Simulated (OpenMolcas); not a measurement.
# BHOF2 (SMILES OB(F)F) at HF/6-31G(d) (RICD fitting, spherical functions, fitting threshold 1e-05)

Aim: the vertical ionisation energy of BHOF2 at HF/6-31G* (RICD fitting, spherical functions, fitting threshold 1e-05), from 2 runs. 

The results are computed with OpenMolcas 26.06.

## Step 1: The molecule

BHOF2: 5 atoms, total charge 0, spin state singlet. SMILES: `OB(F)F`. Geometry: relaxed at GFN2-xTB.

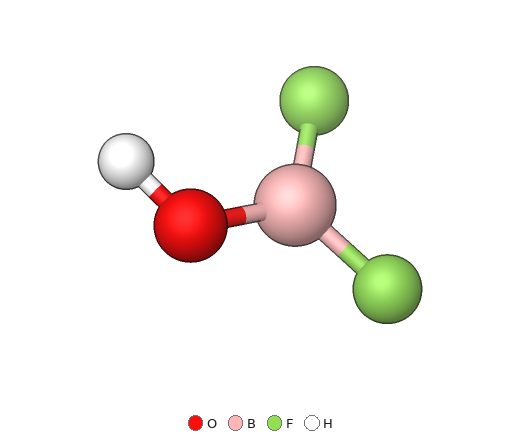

Viewed from a chosen angle; oxygen red, boron pink, fluorine green, hydrogen white.

## Step 2: Energy and gradient at HF/6-31G(d) (RICD fitting, spherical functions, fitting threshold 1e-05)

input.xyz reads:

```xyz
5

O      0.031910     0.983470     0.158720
B      0.104930    -0.333240     0.136890
F      0.724520    -0.991730     1.090370
F     -0.428080    -1.073520    -0.827330
H     -0.433280     1.415020    -0.558650
```

job.inp reads:

```
* BF2HO Hartree-Fock

&GATEWAY
 BasLib = $CurrDir
 Coord = input.xyz
 Basis = 6-31Gs
 Group = NoSym
 RICD
 CDThreshold = 1e-05

&SEWARD

&SCF
 PrOrbitals = 1 1

&ALASKA
```

The basis set 6-31G* is read from a file made from the Basis Set Exchange's data (not shown).

Started as:

```console
$ export MOLCAS_MEM=1860
$ pymolcas job.inp > job.log
```

The log of the run:

```text
--- Start Module: gateway ---
[...]
--- Stop Module: gateway /rc=_RC_ALL_IS_WELL_ ---
[...]
      Basis functions           58
[...]
--- Start Module: scf ---
[...]
       Convergence after  10 Iterations
[...]
::    Total SCF energy                               -299.1869492148
[...]
      Total spin, S                                     0.0000000000
[...]
      Total electronic charge=   32.000000
      Total            charge=   -0.000000
[...]
      Dipole Moment (debye):
      Origin of the operator (angstrom)=    0.1039   -0.3901    0.1285
                   X= -9.6638E-01               Y=  1.5760E+00               Z= -1.4129E+00           Total=  2.3268E+00
      Quadrupole Moment (debye*angstrom):
[...]
--- Stop Module: scf /rc=_RC_ALL_IS_WELL_ ---
--- Start Module: alaska ---
[...]
 *              Molecular gradients               *
 **************************************************
  Irreducible representation: a
 ------------------------------------------------------------------------------------------
                              X                       Y                       Z
 ------------------------------------------------------------------------------------------
  O1                5.12683897503130E-03   -2.24487792136490E-02    5.74715462218078E-03
  B2                7.25991994977471E-04    2.67347099555229E-02    4.39207014675577E-03
  F3                7.12942926668347E-04   -5.99212100853030E-03    4.90141398055144E-04
  F4               -8.70136145212363E-04   -7.77356884890423E-03   -2.42578936740045E-03
  H5               -5.69563775148851E-03    9.47975911549070E-03   -8.20357679956674E-03
 ------------------------------------------------------------------------------------------
--- Stop Module: alaska /rc=_RC_ALL_IS_WELL_ ---
[...]
```

Wall time 2.5 s (1 thread of Arm Neoverse V1, shared host); peak memory 0.17 GiB.

## Step 3: The doublet cation, same level

input.xyz is that of step 2.

job.inp reads:

```
* BF2HO Hartree-Fock

&GATEWAY
  BasLib = $CurrDir
  Coord = input.xyz
  Basis = 6-31Gs
  Group = NoSym
  RICD
  CDThreshold = 1e-05

&SEWARD

&SCF
  UHF
  Charge = 1
  Spin = 2
  PrOrbitals = 1 1

&ALASKA
```

The basis set 6-31G* is read from a file made from the Basis Set Exchange's data (not shown).

Started as:

```console
$ export MOLCAS_MEM=1860
$ pymolcas job.inp > job.log
```

The log of the run:

```text
--- Start Module: gateway ---
[...]
--- Stop Module: gateway /rc=_RC_ALL_IS_WELL_ ---
[...]
      Basis functions           58
[...]
--- Start Module: scf ---
[...]
       Convergence after  18 Iterations
[...]
::    Total SCF energy                               -298.7206866561
[...]
      Total spin, S                                     0.5030109104
[...]
      Total electronic charge=   31.000000
      Total            charge=    1.000000
[...]
      Dipole Moment (debye):
      Origin of the operator (angstrom)=    0.1039   -0.3901    0.1285
                   X= -1.4155E+00               Y=  6.3614E+00               Z= -1.6296E+00           Total=  6.7176E+00
      Center of Charge (angstrom)
[...]
--- Stop Module: scf /rc=_RC_ALL_IS_WELL_ ---
[...]
--- Start Module: alaska ---
[...]
 *              Molecular gradients               *
 **************************************************
  Irreducible representation: a
 ------------------------------------------------------------------------------------------
                              X                       Y                       Z
 ------------------------------------------------------------------------------------------
  O1               -2.76505306549457E-03   -1.26809206315144E-01   -1.79490591293443E-02
  B2               -1.75308497109251E-02    2.42125482441172E-01   -2.54830769263723E-03
  F3                1.76842930241108E-02   -4.46571285878257E-02    2.42617921274810E-02
  F4               -1.20838131178891E-02   -5.11975093669736E-02   -2.56161717719223E-02
  H5                1.46954228702343E-02   -1.94616381712129E-02    2.18517464663259E-02
 ------------------------------------------------------------------------------------------
--- Stop Module: alaska /rc=_RC_ALL_IS_WELL_ ---
[...]
```

Wall time 3.6 s (1 thread of Arm Neoverse V1, shared host); peak memory 0.17 GiB.

## Step 4: Outcome

At HF/6-31G* (RICD fitting, spherical functions, fitting threshold 1e-05):

| quantity | value |
| --- | --- |
| singlet BHOF2: total energy | -299.18695 Eh |
| singlet BHOF2: dipole moment | 2.33 D |
| singlet BHOF2: HOMO energy | -15.27 eV |
| singlet BHOF2: LUMO energy | 5.60 eV |
| singlet BHOF2: HOMO–LUMO gap | 20.86 eV |
| singlet BHOF2: largest force on an atom | 1.394 eV/Å |
| doublet cation: total energy | -298.72069 Eh |
| doublet cation: HOMO energy (highest over α and β) | -24.08 eV |
| doublet cation: LUMO energy (lowest over α and β) | -10.61 eV |
| doublet cation: ⟨S²⟩ | 0.756 |
| doublet cation: largest force on an atom | 12.484 eV/Å |
| vertical ionisation energy (to the doublet cation) | 12.688 eV |

The vertical ionisation energy comes to 12.69 eV (1224 kJ/mol). The largest force (singlet BHOF2) is 1.39 eV/Å: the shape isn't a stationary point for this species at this level. −ε(HOMO) before ionisation, 15.27 eV, is 2.58 eV above this ionisation energy. Mulliken charges (singlet BHOF2) run from -0.71 on O1 to +1.01 on B2.
